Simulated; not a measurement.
# Amorphous carbon before and after relaxation

Amorphous carbon at 2.39 g/cm³. 96 atoms were held at 6000 K as a melt, then quenched to 300 K at 200 K/ps, with the LCBOP potential of Los and Fasolino (2003). After that the atoms were relaxed with PBE in the fixed cell. The density was set from the start. At this density PBE finds a pressure of 1.6 GPa: the cell would rather grow. The plots compare the cell that the potential left with the relaxed one, as smoothed shares.

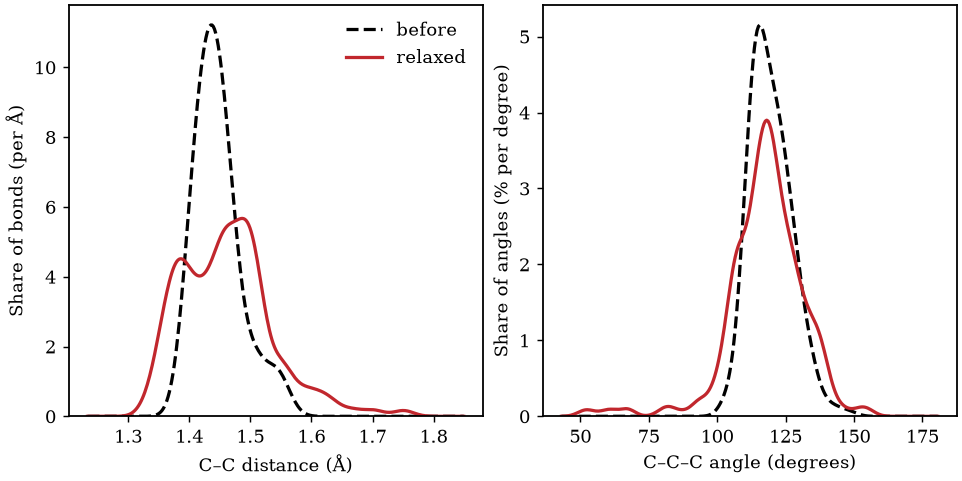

The mean C–C bond goes from 1.447 to 1.462 Å, and its spread from 0.038 to 0.075 Å. The C–C–C angles average 119.6° before and 117.7° after, with standard deviations of 7.6° and 14.1°. The relaxation frees 94 meV per atom. Eight of the 96 C atoms end with another number of C neighbours.

Values given without a source come from calculations.

Measured cost of the runs behind these results (PBE, C, 96 atoms, k-mesh 1×1×1, cutoff 420 eV), all on 4 threads of Arm Neoverse V1, shared host:

| run | wall time |
| --- | --- |
| SCF | 9.3 s |
| relaxation of atoms | 2.2 min |
